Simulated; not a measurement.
System: the berkelium ion Bk²⁺, configuration [Rn] 5f9 (high spin). It is put inside a hard spherical wall of varying radius. All numbers are computed, not measured: scalar-relativistic Kohn-Sham, PBE, spin-polarised, spherical densities, finite nucleus (the in-house radial solver). Wanted, and plotted below: the outer orbital energies (spin up), on a scale that is linear within ±10 eV and logarithmic beyond.

The levels rise as the wall closes in: 7p↑ goes from −10.0 eV at 15 bohr to 609.1 eV at 1.5 bohr and passes zero between 5 and 4 bohr. On compression 6d↑ drops below 7s↑ between 5 and 4 bohr and 5f↑ drops below 6p↑ between 2 and 1.5 bohr; in each crossing pair the level of higher l rises less. The fastest to rise is 7p↑ (by 619.1 eV), the slowest 5f↑ (by 132.9 eV): the wall presses hardest on the most extended orbitals.

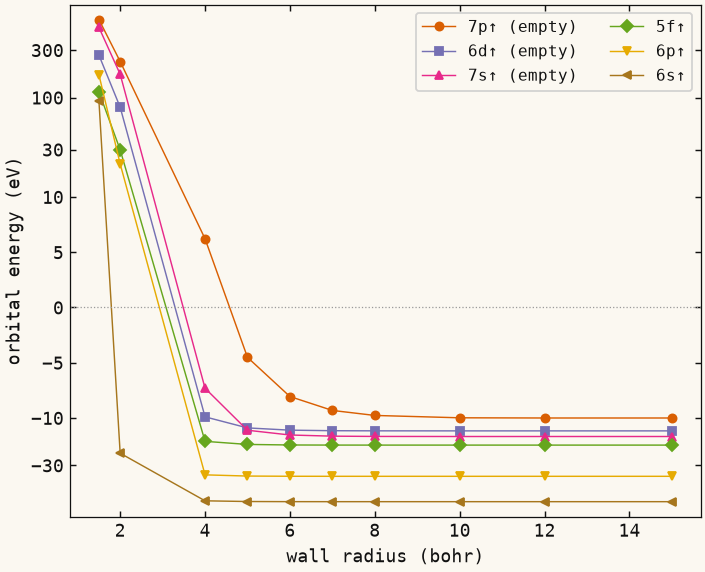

Run times: 10 timed runs behind this needed 0.27 to 0.35 s of wall time each (median 0.34 s), on one thread (processor not recorded).
